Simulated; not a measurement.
## Electronic structure of C₅H₇BrF₂ in real space

Input

```
crystal:
  periodic: [false, false, false]
  atoms:
    - symbol: C
      position_ang: [1.346018, 0.129173, -1.020746]
    - symbol: C
      position_ang: [1.190979, -1.141546, -1.844199]
    - symbol: C
      position_ang: [-0.275378, -1.140036, -2.319349]
    - symbol: C
      position_ang: [-0.923580, 0.090395, -1.662461]
    - symbol: C
      position_ang: [0.223341, 1.065777, -1.472782]
    - symbol: Br
      position_ang: [0.704098, 1.934424, -3.147850]
    - symbol: F
      position_ang: [1.104018, -0.139887, 0.297115]
    - symbol: F
      position_ang: [2.574308, 0.666378, -1.081268]
    - symbol: H
      position_ang: [1.900183, -1.106193, -2.681574]
    - symbol: H
      position_ang: [1.451179, -2.003394, -1.214631]
    - symbol: H
      position_ang: [-0.316784, -1.043340, -3.413558]
    - symbol: H
      position_ang: [-0.806784, -2.064901, -2.056529]
    - symbol: H
      position_ang: [-1.758673, 0.514263, -2.235556]
    - symbol: H
      position_ang: [-1.299317, -0.164534, -0.657965]
    - symbol: H
      position_ang: [0.048985, 1.868244, -0.746138]
basis:
  gaussian:
    orbitals: def2-SVPD
hamiltonian:
  xc: {name: PBE0}
output: {forces: true, orbitals: {seedname: orbitals}}
```

Command:

```sh
dft run input.yaml --threads 4 --pin off --max-ram 7830MiB --events-out events.jsonl --progress --plain --runs-dir runs
```

Geometry: PBE0-D3(BJ)/def2-SVP.

All numbers below come from an electronic-structure code, isolated molecule in a Gaussian basis; Kohn-Sham density functional theory, functional PBE0.

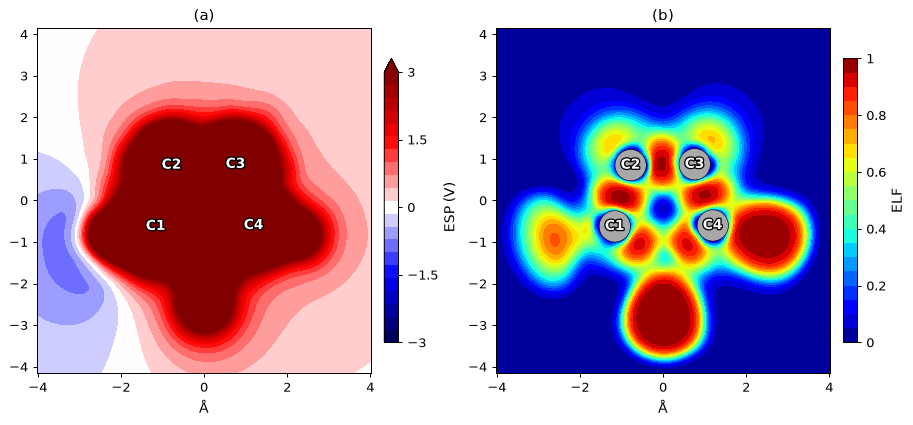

Figure 1. (a) electrostatic potential; (b) ELF on the plane of atoms C1, C2 and C3. Grey discs cover the atomic cores in the ELF map.

**What do the fields say about this system?**

- Atoms in the plane: C.
- C–C (1.52 Å): the ELF peaks at about 0.95 between the atoms; localised, covalent bonding.
- The ELF also peaks beside F8, away from the bonds: lone-pair regions.
- In this plane, outside the dense part of the molecule, the potential is most negative (−0.9 V) near F8, which lies off the plane.

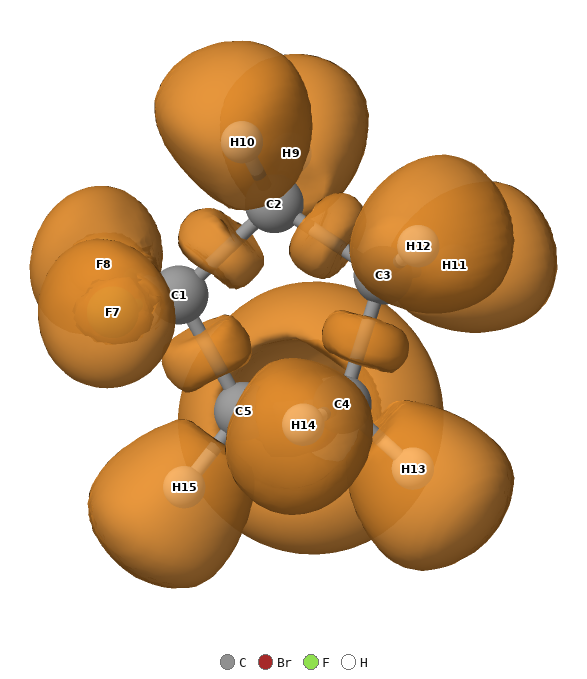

Figure 2. Isosurface of the ELF at 0.75 (orange), seen at a tilt. Core shells and regions of very low density are left out.

**What do the ELF domains correspond to?**

The ELF exceeds this value in one region between bonded Br–C atoms (shared pairs), five regions between bonded C–C atoms (shared pairs), seven regions around hydrogen nuclei, two regions on F in which the atom's valence shell and bonds are merged and one ring or bowl of non-bonding electrons around Br. Profiles from the grid: C–F (1.34 Å): the ELF peaks at about 0.85 between the atoms, as expected for a polar covalent bond.

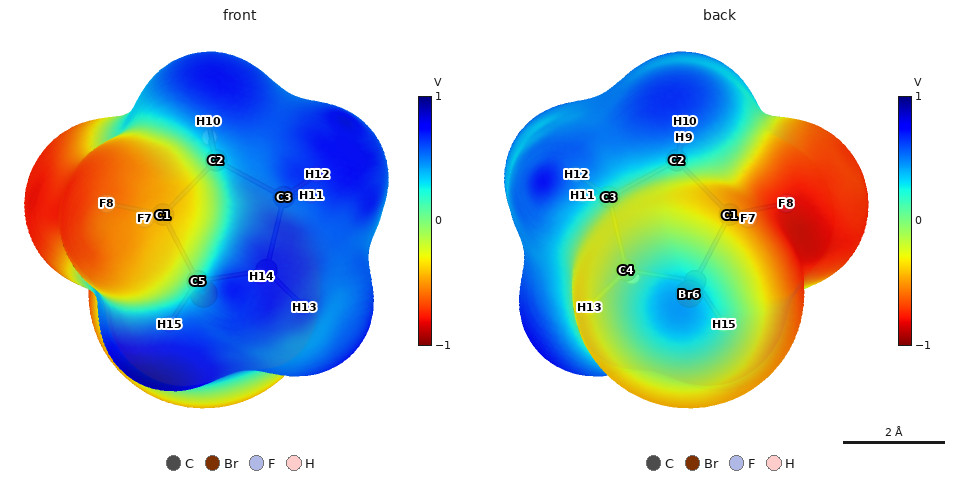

Figure 3. The electrostatic potential painted on the density surface at 0.001 e/bohr³, seen from the front and from behind; red is negative and blue positive.

**Where is the surface potential most negative and most positive?**

The most negative region (about −0.9 V) lies over Br6 and F8, the most positive (about +0.9 V) over H15. Br6 shows a σ-hole: about +0.4 V at the tip opposite its bond, against about −0.4 V on its flanks.

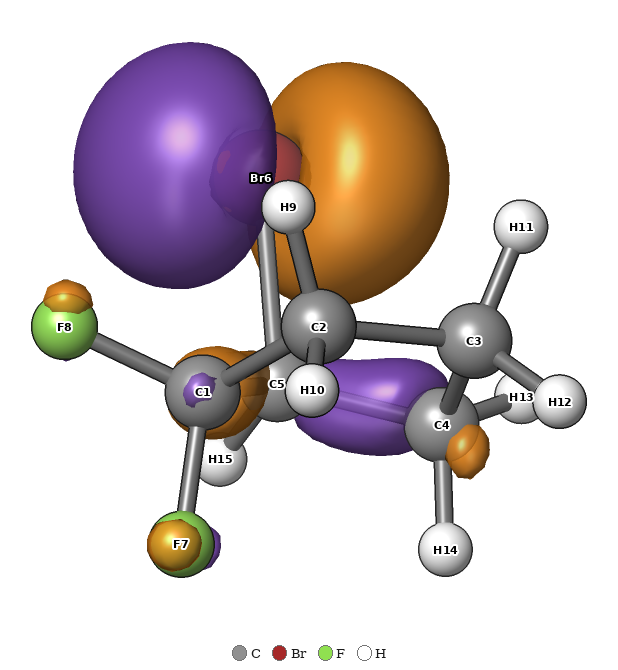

Figure 4. One frontier orbital at ±0.15 Å⁻³ᐟ² (orange and purple are the two phases), seen from one side.

**Which orbital is it: HOMO or LUMO?**

The HOMO, at −8.16 eV. By Hirshfeld shares it lies mainly on Br6 (about 80 %); largely a lone pair of Br6.

Cost: the run behind this (15 atoms in its input) took 7.8 s on 4 threads of Arm Neoverse V2. The host was shared with other jobs. The program was a development build.
